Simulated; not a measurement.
# Y/BeSe/Pb: conductance for both polarities, part 5 of 6

Aim: does the conductance of Y/BeSe/Pb change when the barrier's polarity is reversed? The lower electrode is Y hcp(0001), the upper one Pb fcc(111); the barrier is BeSe zinc blende(111) (whole bilayers). In the first transport cell, after relaxation, the nearest pair of electrode and barrier is Y–Se at 3.14 Å, at a slant, at the lower face and Pb–Be at 3.15 Å, at a slant, too long for a bond, at the upper one. A gap without bonds adds to the barrier. All share a net of side 3.663 Å, which strains the lower electrode by +0.1 %, the upper one by +3.0 % and the barrier by +0.0 %, against typed lattice constants near PBE's. The first steps treat the bulk electrodes alone.

PBE DFT, plane waves, PAW files (the session's first sound run).

So far, transmission at the Fermi level (a spin, zone mean): step 5 (T(E) of the junction, polarity Se face on the lower electrode, gap between the …) 0.00412; step 6 (conductance, polarity Se face on the lower electrode, gap between the …) 0.00449. Also channels of the lower lead: step 5 1.5; step 6 1.47.

### Step 8. Transmission over a wide range of energy, polarity Be face on the lower electrode, gap between the electrodes 14.83 Å

This step: PBE DFT, plane waves, PAW files; ballistic transmission by layer matching between semi-infinite leads.

System of this step: Y/BeSe/Pb. The cell holds 27 atoms: 11 Y, 4 Be, 4 Se and 8 Pb. Cell: a = 3.663 Å, b = 3.663 Å, c = 77.192 Å, α = 90.0°, β = 90.0°, γ = 120.0°. Regions: left electrode, 11 atoms (11 Y); barrier, 8 atoms (4 Be and 4 Se); right electrode, 8 atoms (8 Pb). Vacuum lies along c.

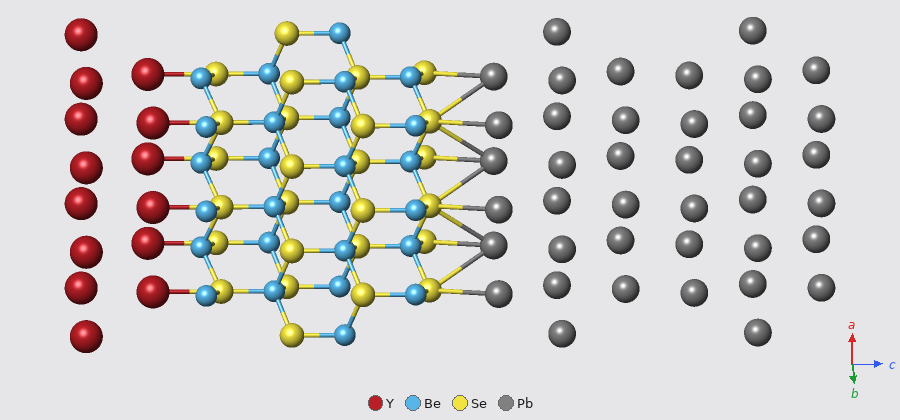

The cell of this step (yttrium red, beryllium blue, selenium yellow, lead grey). Drawn is a stretch of 32 Å of the 63 Å that the atoms span along c, seen along the normal of the ac plane, with neighbouring cells across it.

A wide window again for the changed junction, to set beside the first polarity.

Input file input.yaml:

```yaml
crystal:
  lattice:
    - [3.663, 0.0, 0.0]
    - [-1.8315, 3.1722510541, 0.0]
    - [0.0, 0.0, 77.1924582289]
  atoms:
    - { symbol: "Y", position: [0.33333333, 0.66666667, 0.090682434] }
    - { symbol: "Y", position: [0.0, 0.0, 0.127553056] }
    - { symbol: "Y", position: [0.33333333, 0.66666667, 0.164423678] }
    - { symbol: "Y", position: [0.0, 0.0, 0.2012943] }
    - { symbol: "Y", position: [0.33333333, 0.66666667, 0.238164922] }
    - { symbol: "Y", position: [0.0, 0.0, 0.2750355441] }
    - { symbol: "Y", position: [0.33333333, 0.66666667, 0.3119061661] }
    - { symbol: "Y", position: [0.0, 0.0, 0.3487767881] }
    - { symbol: "Y", position: [0.33333333, 0.66666667, 0.3856474101] }
    - { symbol: "Y", position: [0.0, 0.0, 0.4225180321] }
    - { symbol: "Y", position: [0.33333333, 0.66666667, 0.460912485] }
    - { symbol: Be, position: [0.66666667, 0.33333333, 0.4889436086] }
    - { symbol: Se, position: [0.33333333, 0.66666667, 0.4992002091] }
    - { symbol: Be, position: [0.33333333, 0.66666667, 0.5289473323] }
    - { symbol: Se, position: [0.0, 0.0, 0.5379633033] }
    - { symbol: Be, position: [0.0, 0.0, 0.5676066916] }
    - { symbol: Se, position: [0.66666667, 0.33333333, 0.5768414776] }
    - { symbol: Be, position: [0.66666667, 0.33333333, 0.6064507628] }
    - { symbol: Se, position: [0.33333333, 0.66666667, 0.6161267511] }
    - { symbol: Pb, position: [0.66666667, 0.33333333, 0.6530854802] }
    - { symbol: Pb, position: [0.0, 0.0, 0.6895624301] }
    - { symbol: Pb, position: [0.33333333, 0.66666667, 0.7261882861] }
    - { symbol: Pb, position: [0.66666667, 0.33333333, 0.7628141421] }
    - { symbol: Pb, position: [0.0, 0.0, 0.7994399981] }
    - { symbol: Pb, position: [0.33333333, 0.66666667, 0.836065854] }
    - { symbol: Pb, position: [0.66666667, 0.33333333, 0.87269171] }
    - { symbol: Pb, position: [0.0, 0.0, 0.909317566] }
kpoints:
  mp_grid: { grid: [8, 8, 1] }
scf:
  occupations: { method: fermi_dirac, width: 0.1 }
  max_iter: 150
hamiltonian:
  xc: pbe
output:
  transmission:
    kmesh: [12, 12]
    e_range: [-2.5, 2.5]
    de: 0.1
    leads: [[4, 6], [23, 24]]
  dos: { projected: true, e_range: [-6, 5], de: 0.05 }
  write_potential: true
  write_density: true
  volumetric_format: npy
```

Run with:

```sh
dft run input.yaml --threads 4 --pin off --max-ram 12288MiB --backend cpu --events-out ev --progress --plain --runs-dir out
```

Numbers of over 12 decimals in the logs are rounded to 6 here.

Output:

```text
[...]
Crystal: 27 atoms, lattice volume = 896.973 Å³
Basis set: ecut = 420 eV, 17381 PW (Γ)
Bands: 183, of which v1, the nominal top of the filled ones, is band 153 counted from 1 (152 counted from 0)
Symmetry: 6 space group operations
[...]
k-points: 10 of 64 (time reversal used)
[...]
SCF iter   1: F=—  HF=-159839.641316 eV  |F-HF|=—  |Δ(HF+E_count)|=         —  Δρ=6.42e-3  dr2=3.11e2  ethr=1.77e-3  ⟨swp⟩=10.1  Hψ=8990  notcnv=0
[...]
SCF iter  11: F=-159839.074556 eV  HF=-159839.074556 eV  |F-HF|=1.65e-8  |Δ(HF+E_count)|=  7.86e-10  Δρ=7.81e-7  dr2=3.19e-8  ethr=3.28e-11  ⟨swp⟩=6.1  Hψ=5732  notcnv=0
SCF 1 converged in 11 iterations: F = -159839.074556 eV  dr2 = 3.19e-8
[...]
transmission: 135 of 1349 steps passed
transmission: 273 of 1349 steps passed
[...]
transmission: 1349 of 1349 steps passed
[...]
SCF converged after 11 iterations
Free energy (F): -159839.074556 eV
[...]
Internal energy: -159838.189907 eV  (E = F + TS)
E sigma→0 (E₀):  -159838.632231 eV
Entropy (-TS):   -0.884648 eV (-32.765 meV/atom)
Fermi energy:    7.365218 eV
[...]
--- Band table (eV; the first three rows and the last of 10) ---
  k-point 0: bands = [... 149 lower, 8.4308, 8.7058, 8.9041, 8.9041, 8.9446, 8.9450, 8.9450, 8.9637, ... 26 higher]
  k-point 1: bands = [... 149 lower, 8.2003, 8.4407, 8.4904, 8.5052, 8.5336, 8.5777, 8.6681, 8.8407, ... 26 higher]
  k-point 2: bands = [... 149 lower, 7.3941, 7.5621, 7.7397, 7.7560, 7.7864, 7.8012, 7.8561, 7.8938, ... 26 higher]
  k-point 9: bands = [... 149 lower, 6.8167, 6.8539, 6.8560, 6.9010, 6.9430, 6.9579, 6.9880, 6.9928, ... 26 higher]
--- Transmission ---
  basis      : 109 plane waves across, 71 finite elements along
  points     : 19, standing for a mesh of 12 x 12
[...]
channels       : 1.500000e0 a spin
[...]
slowest decay  : 0.1487 /Å at (0.1667, 0.0000)
[...]
channels       : 1.381944e0 a spin
[...]
slowest decay  : 0.0998 /Å at (0.5000, 0.0000)
  junction   : crystal 0 to crystal 1, 19.81 to 59.58 Å
    transmission   : 2.891583e-3 a spin
[...]
```

It took 3.6 min on 4 threads of Arm Neoverse V1, shared host; peak memory 4 GiB.

Numbers from this step:

| Item | Value |
| --- | --- |
| free energy | -159839.0746 eV |
| Fermi energy | 7.365 eV |
| transmission at the Fermi level (a spin, zone mean) | 0.002892 |
| channels of the lower lead | 1.5 |
| channels of the upper lead | 1.382 |
| potential step in the lower lead | 66.3 meV |
| potential step in the upper lead | 35.3 meV |

One spin. The transmission, zone mean by energy, zero at the Fermi level:

```csv
energy (eV),"transmission, zone mean"
-2.5000,0.0844
-2.3000,0.119
-2.0000,0.180
-1.9000,0.203
-1.8000,0.179
-1.5000,0.0879
-1.3000,0.0333
-1.0000,0.00660
-0.8000,0.00668
-0.5000,3.9e-4
-0.3000,0.00155
0.0000,0.00289
0.2000,0.00251
0.5000,0.00122
0.7000,0.00186
1.0000,0.00344
1.2000,0.00465
1.5000,0.00513
1.7000,0.00651
2.0000,0.0246
2.2000,0.0272
2.5000,0.0877
```

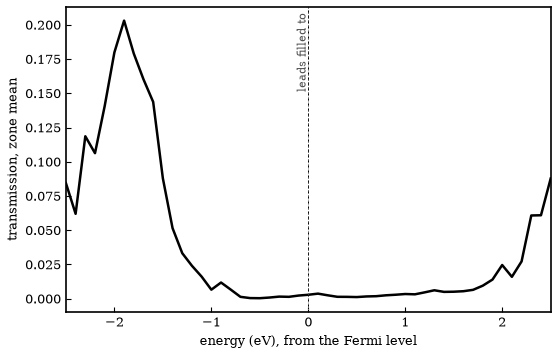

Transmission, zone mean, plotted against energy.

One spin. Open channels, zone mean against energy, zero at the Fermi level:

```csv
energy (eV),lower lead,upper lead
-2.50,0.424,0.924
-2.20,0.590,1.55
-1.90,0.632,1.51
-1.60,0.812,1.22
-1.30,0.771,0.924
-1.00,0.625,1.09
-0.70,0.479,1.26
-0.40,0.743,1.26
-0.10,1.25,1.38
0.00,1.5,1.38
0.10,1.58,1.38
0.40,0.458,1.34
0.70,0.542,1.51
1.00,0.826,1.84
1.30,1.30,1.72
1.60,1.03,1.78
1.90,0.979,2.07
2.20,1.12,2.11
2.50,1.03,2.05
```

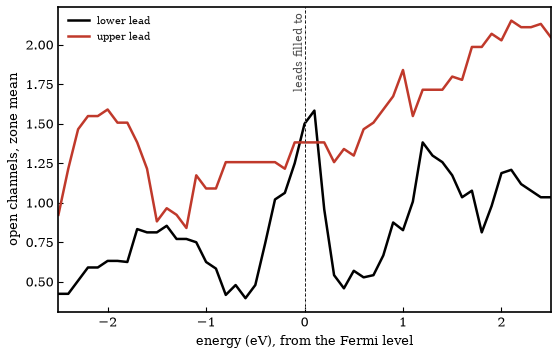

Open channels, zone mean against energy.

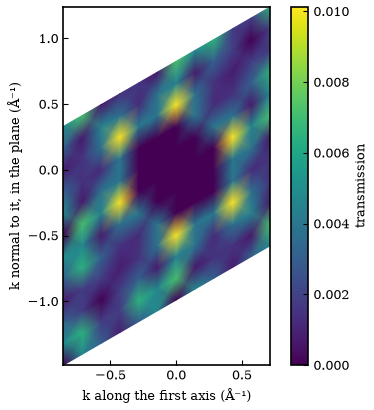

Transmission over k1 and k2. At 0.0000 eV from the Fermi level.

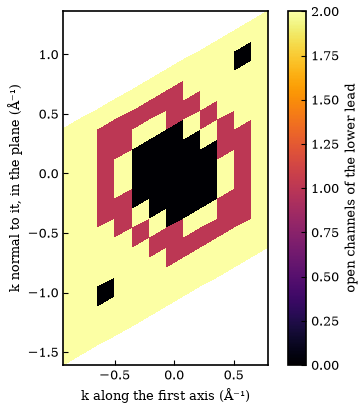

Open channels of the lower lead over k1 and k2. At 0.0000 eV from the Fermi level.

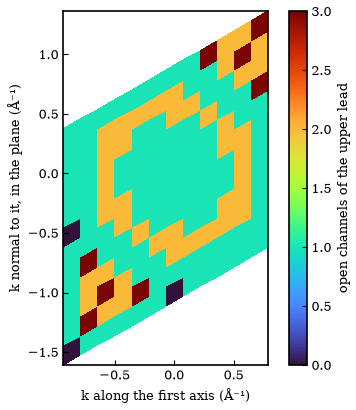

Open channels of the upper lead over k1 and k2. At 0.0000 eV from the Fermi level.

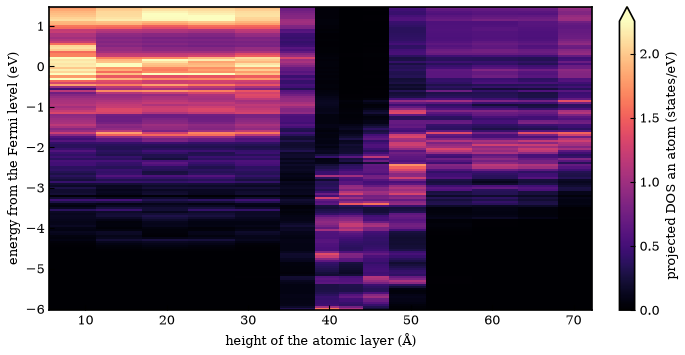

Projected DOS an atom over height of the atomic layer and energy from the Fermi level. Layers: Y Y Y Y Y Y Y Y Y Y Y Be Se Be Se Be Se Be Se Pb Pb Pb Pb Pb Pb Pb Pb; projections on atoms miss part of the total, and the computed bands can run out at the top of the range; a column is the mean of 2 neighbouring layers, the last of those left over.

At the Fermi level the transmission is 0.0029, as a zone mean for one spin on this coarse mesh. At the Fermi level the layers of this cell's barrier hold from 0.0021 to 0.15 states an eV and atom. In the worse lead the potential repeats within 66 meV, which the program flags as too much for a lead, so G carries that doubt.

### Step 9. Conductance on a fine mesh, polarity Be face on the lower electrode, gap between the electrodes 14.83 Å

The conductance of the changed junction, on the mesh and energies of the first conductance run.

Changes to input.yaml since step 8:

```diff
@@ -42,9 +42,5 @@
   transmission:
-    kmesh: [12, 12]
-    e_range: [-2.5, 2.5]
-    de: 0.1
+    kmesh: [30, 30]
+    e_range: [-0.26, 0.27]
+    de: 0.0375
     leads: [[4, 6], [23, 24]]
-  dos: { projected: true, e_range: [-6, 5], de: 0.05 }
-  write_potential: true
-  write_density: true
-  volumetric_format: npy
```

Output:

```text
[...]
Crystal: 27 atoms, lattice volume = 896.973 Å³
Basis set: ecut = 420 eV, 17381 PW (Γ)
Bands: 183, of which v1, the nominal top of the filled ones, is band 153 counted from 1 (152 counted from 0)
Symmetry: 6 space group operations
[...]
k-points: 10 of 64 (time reversal used)
[...]
SCF iter   1: F=—  HF=-159839.641316 eV  |F-HF|=—  |Δ(HF+E_count)|=         —  Δρ=6.42e-3  dr2=3.11e2  ethr=1.77e-3  ⟨swp⟩=10.1  Hψ=8990  notcnv=0
[...]
SCF iter  11: F=-159839.074556 eV  HF=-159839.074556 eV  |F-HF|=1.65e-8  |Δ(HF+E_count)|=  7.86e-10  Δρ=7.81e-7  dr2=3.19e-8  ethr=3.28e-11  ⟨swp⟩=6.1  Hψ=5732  notcnv=0
SCF 1 converged in 11 iterations: F = -159839.074556 eV  dr2 = 3.19e-8
[...]
transmission: 615 of 6097 steps passed
transmission: 1226 of 6097 steps passed
[...]
transmission: 6097 of 6097 steps passed
SCF converged after 11 iterations
Free energy (F): -159839.074556 eV
[...]
Internal energy: -159838.189907 eV  (E = F + TS)
E sigma→0 (E₀):  -159838.632231 eV
Entropy (-TS):   -0.884648 eV (-32.765 meV/atom)
Fermi energy:    7.365218 eV
[...]
--- Band table (eV; the first three rows and the last of 10) ---
  k-point 0: bands = [... 149 lower, 8.4308, 8.7058, 8.9041, 8.9041, 8.9446, 8.9450, 8.9450, 8.9637, ... 26 higher]
  k-point 1: bands = [... 149 lower, 8.2003, 8.4407, 8.4904, 8.5052, 8.5336, 8.5777, 8.6681, 8.8407, ... 26 higher]
  k-point 2: bands = [... 149 lower, 7.3941, 7.5621, 7.7397, 7.7560, 7.7864, 7.8012, 7.8561, 7.8938, ... 26 higher]
  k-point 9: bands = [... 149 lower, 6.8167, 6.8539, 6.8560, 6.9010, 6.9430, 6.9579, 6.9880, 6.9928, ... 26 higher]
--- Transmission ---
  basis      : 109 plane waves across, 67 finite elements along
  points     : 91, standing for a mesh of 30 x 30
[...]
filled         : 5.0 meV under the level at which it is neutral
    channels       : 1.466667e0 a spin
[...]
slowest decay  : 0.0388 /Å at (0.1333, 0.1000)
[...]
filled         : 10.8 meV over the level at which it is neutral
    channels       : 1.347778e0 a spin
[...]
slowest decay  : 0.0523 /Å at (0.4333, 0.1000)
  junction   : crystal 0 to crystal 1, 19.81 to 59.58 Å
    transmission   : 2.626611e-3 a spin
[...]
resistance     : 5.6307e-1 Ω µm² beyond half of each lead's own
```

Wall time 8.7 min (4 threads); peak memory 3.6 GiB; 30 min of CPU time.

This step gave:

```yaml
transmission_at_the_fermi_level_a_spin_zone_mean: 0.002627
channels_of_the_lower_lead: 1.467
channels_of_the_upper_lead: 1.348
junction_conductance: 1.77e12 S/m²
error_estimates_by_source_in_the_log_s_order: 2.8, 0.5, 7.9, 51.6, 3 %
resistance_area_product_beyond_the_leads: 0.5631 Ω um²
```

One spin. The transmission, zone mean by energy, zero at the Fermi level:

```csv
energy (eV),"transmission, zone mean"
-0.260,0.00154
-0.223,0.00168
-0.185,0.00184
-0.147,0.00185
-0.110,0.00208
-0.072,0.00215
-0.035,0.00240
0.003,0.00263
0.040,0.00296
0.077,0.00332
0.115,0.00402
0.152,0.00402
0.190,0.00349
0.228,0.00324
0.265,0.00186
```

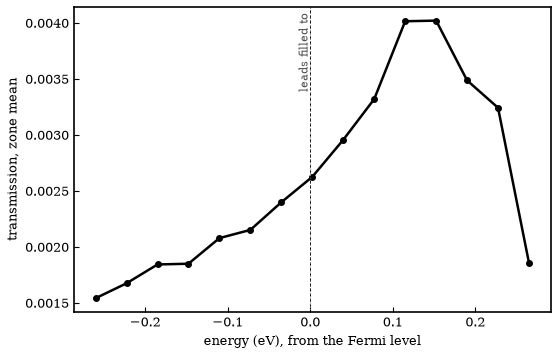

Transmission, zone mean, plotted against energy.

One spin. Open channels, zone mean against energy, zero at the Fermi level:

```csv
energy (eV),lower lead,upper lead
-0.260,1.01,1.30
-0.223,1.12,1.30
-0.185,1.20,1.33
-0.147,1.22,1.33
-0.110,1.31,1.35
-0.072,1.35,1.35
-0.035,1.4,1.37
0.003,1.47,1.35
0.040,1.48,1.34
0.077,1.49,1.32
0.115,1.53,1.32
0.152,1.47,1.31
0.190,1.26,1.35
0.228,0.973,1.37
0.265,0.667,1.37
```

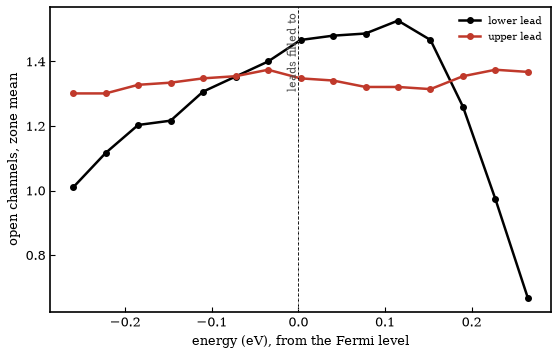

Open channels, zone mean, plotted against energy.

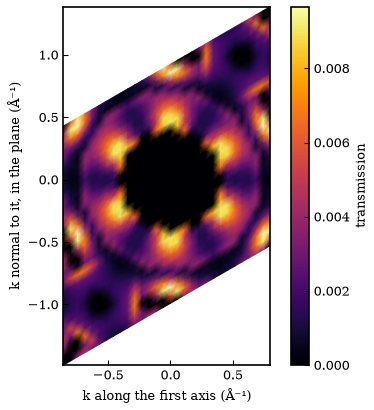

Transmission over k1 and k2. At 0.0025 eV from the Fermi level.

G = 1.8e12 S/m² (1/G = 0.564 Ω µm²), 0.59 times the step before of this kind, a change inside the error estimates. The largest error estimate is 52 %, from the leads' potential steps. In the worse lead the potential repeats within 66 meV, which the program flags as too much for a lead, so G carries that doubt.

### Step 10. Electroresistance

This step: Tunnel electroresistance (G_up - G_down) / G_down from the conductances of both polarities, PBE DFT, plane waves, PAW files.

No new run: the two polarities are divided.

Numbers from this step:

* conductance, first polarity (S/m²): 2.99e12
* conductance, second polarity (S/m²): 1.77e12
* electroresistance: 69 %

The two conductances carry error estimates of up to 76 % and 52 %, which the ratio inherits.

(Part 5 of 6 ends here.)

[Logs are printed without paths, hosts, clocks, repeated set-up lines and the standing remarks that a program may print on its own settings, such as how far it seeks lower states.]

[Hosts, paths, dates, database ids (printed as entryN), source tags and the programs' standing remarks are cut or masked in the printed files.]
